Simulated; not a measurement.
## Electronic structure of C4H8Ge in real space

```xyz
13

C    -1.7181    2.3447    1.3804
C    -1.1652    1.3024    1.1037
C    -0.4881    0.0524    0.7497
C     0.3083    0.1410   -0.5679
Ge    1.2279   -1.5388   -1.0643
H    -2.2100    3.2655    1.6306
H     0.1828   -0.2343    1.5794
H    -1.2420   -0.7527    0.6835
H     1.0670    0.9371   -0.4980
H    -0.3626    0.4197   -1.3965
H     1.9908   -1.3490   -2.3920
H     0.1988   -2.6791   -1.2333
H     2.2308   -1.9437    0.0395
```

Theory: RKS B3LYP/def2-SVP.

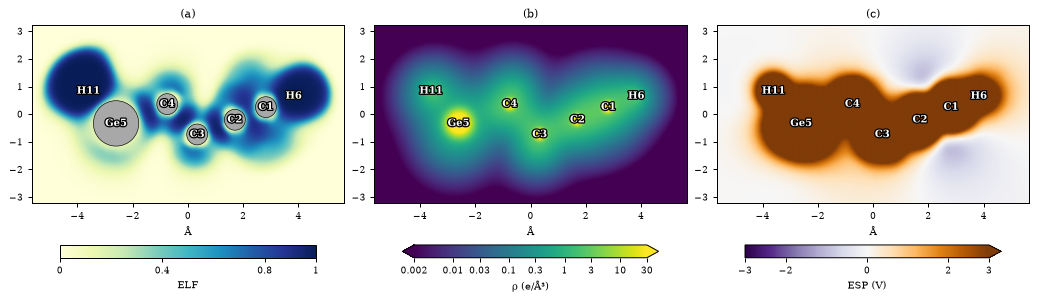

Figure 1. (a) ELF; (b) electron density; (c) electrostatic potential on the plane of atoms C2, C3 and C4. Grey discs cover the atomic cores in the ELF map.

### Read the bonding off the picture.

Atoms in the plane: C, Ge and H. C–C (1.21 Å): the density is about 2.7 e/Å³ at the midpoint; the ELF peaks at about 0.80 between the atoms: a short, multiple covalent bond. C–Ge (1.98 Å): ρ at the midpoint is about 0.85 e/Å³; the ELF peaks at about 0.95 in the valence shell of C, 0.7 Å from its nucleus, and is about 0.70 at the midpoint. C–H (1.07 Å): the density is about 2 e/Å³ at the midpoint; the ELF climbs to about 1 towards the hydrogen, as it does in any bond to H; a covalent bond by its length. Ge–H (1.54 Å): ρ is about 1 e/Å³ halfway; the ELF climbs to about 1 towards the hydrogen. In this plane, outside the dense part of the molecule, the potential is most negative (−1.0 V) near C1.

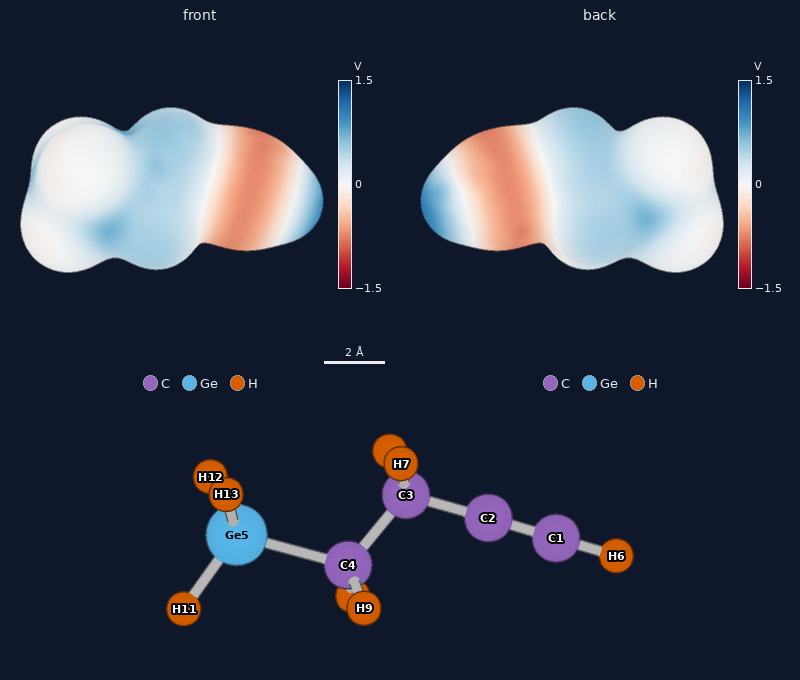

Figure 2. The electrostatic potential painted on the density surface at 0.001 e/bohr³, seen from the front and from behind; the colour scale runs from red (negative) to blue (positive). The bare structure is drawn below in the same view.

### Describe the electrostatic potential map.

The most negative region (about −0.7 V) lies over C1 and C2, the most positive (about +1.0 V) over H6.

Timing: the B3LYP/def2-SVP relaxation behind this (13 atoms in its input) took 35 s of wall time on 2 threads of Arm Neoverse V1, with a peak memory of 0.33 GiB. Launch command: `dft run input.yaml --threads 2 --pin off --max-ram 3072MiB --backend cpu --events-out ev --progress --plain --runs-dir out`. The host was shared with other jobs. The program was a development build.
